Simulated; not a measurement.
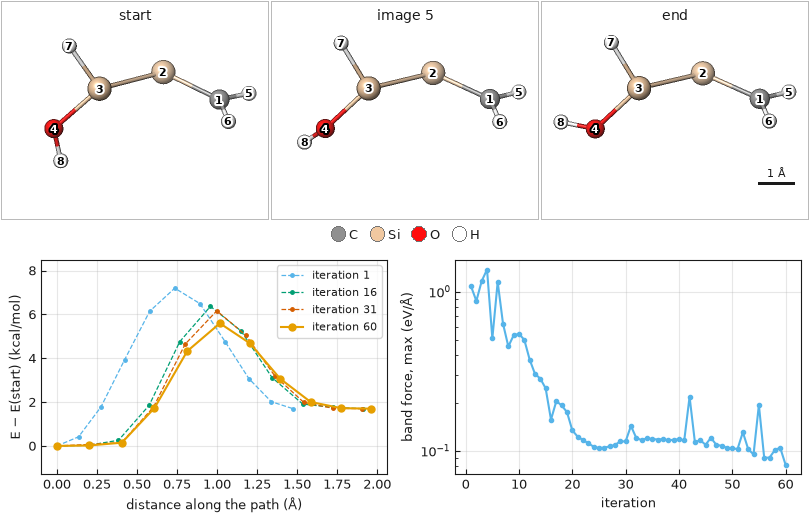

A nudged-elastic-band calculation for CH4OSi2. Images are numbered from 0 (start) to 10 (end). The plot follows the band through its iterations. The picture is a ball-and-stick view, seen at a tilt.

Method: RKS B3LYP-D4/6-31G. Run with 9 movable images; climbing image; force threshold 0.05 eV/Å; iteration limit 60; starting path by image-dependent pair potential.

### Did the band converge, and can the barrier be trusted?

The result isn't final. The band hadn't converged when the run stopped after 60 iterations. The largest component of the band force went from 1.1 to 0.082 eV/Å. The barrier read from it is provisional, though the highest image hardly moved in the last two iterations. The first iteration put the highest image at 7.20 kcal/mol. Forward barrier 5.59 kcal/mol, backward barrier 3.89 kcal/mol, with image 5 at the top; the reaction energy is +1.70 kcal/mol.

Cost: the B3LYP-D4/6-31G path search behind this (8 atoms in its input) lasted 17 min of wall time on one thread of Arm Neoverse V2. The host was shared, and the program was a development build.
